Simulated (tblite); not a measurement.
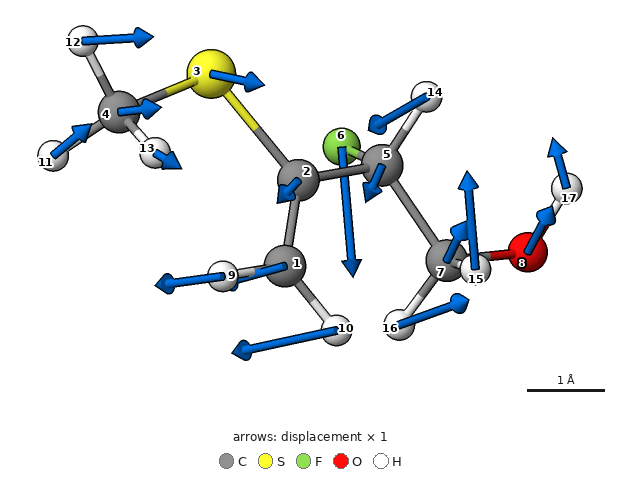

A relaxation of C5H9FOS. The starting structure is drawn; blue arrows show the displacements, at their true length. The two geometries are superimposed by the best rigid fit.

A ball-and-stick model, seen at a tilt.

Level of theory: GFN2-xTB geometry optimisation, gas phase (tblite 0.8.0). 

Question: What did the optimiser do to the structure, and how much energy did it gain?

Answer: H10 moves most after the best rigid fit: 1.85 Å. By element the largest moves are H 1.85 Å, F 1.74 Å, C 1.19 Å, O 0.92 Å, S 0.82 Å. Among the contacts that change: C4–H11 1.133 → 1.086 Å, C2–S3 1.813 → 1.768 Å, C4–H12 1.120 → 1.085 Å, O8–H17 0.997 → 0.964 Å. Bond angles that change, for instance: H11–C4–H12 104.0° → 110.0°, C1–C2–S3 120.8° → 126.1°, H15–C7–H16 114.5° → 109.3°. Groups turn about C2–C5 by about 100°. After 208 geometry steps the energy has fallen by 0.574 eV.
